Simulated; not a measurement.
# Vibrational spectrum of crystalline KF

KF in the hexagonal space group P6₃/mmc; a = 4.549 Å and c = 5.373 Å. The plot shows phonons computed with PBE by linear response on a 3 × 3 × 2 mesh of wavevectors, at the computed lattice constants. The density of states is smoothed a little.

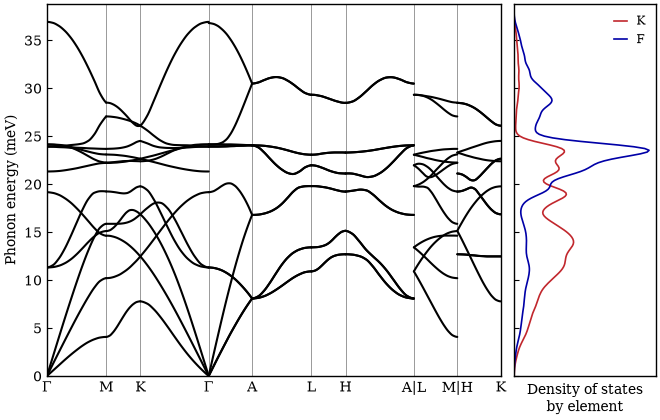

On the lines shown the spectrum ends at 36.9 meV, at Γ. In the lowest 30 % of the frequency range K has 71 % of the density of states, in the highest quarter F has 82 %. Half of the modes lie below 20.3 meV, and the density of states is highest near 23.6 meV. Next to Γ, towards M, the slopes of the three acoustic branches are 1.1, 2.4 and 3.8 km/s; these are the speeds of sound in that direction. The LO–TO splitting is included. It puts the highest mode at Γ, approached from M, at 36.9 meV; without it all modes there would lie at 24.1 meV or below. The splitting depends on the direction from which Γ is reached, so some branches jump there.

This is a hypothetical crystal: its structure was drawn up for calculations, not measured.

The run (DFPT phonons, PBE, KF, 4 atoms, k-mesh 6×6×4, cutoff 420 eV, q-mesh 3×3×2) took 64 s on 4 threads of Intel Xeon Platinum 8488C (Sapphire Rapids), shared host.
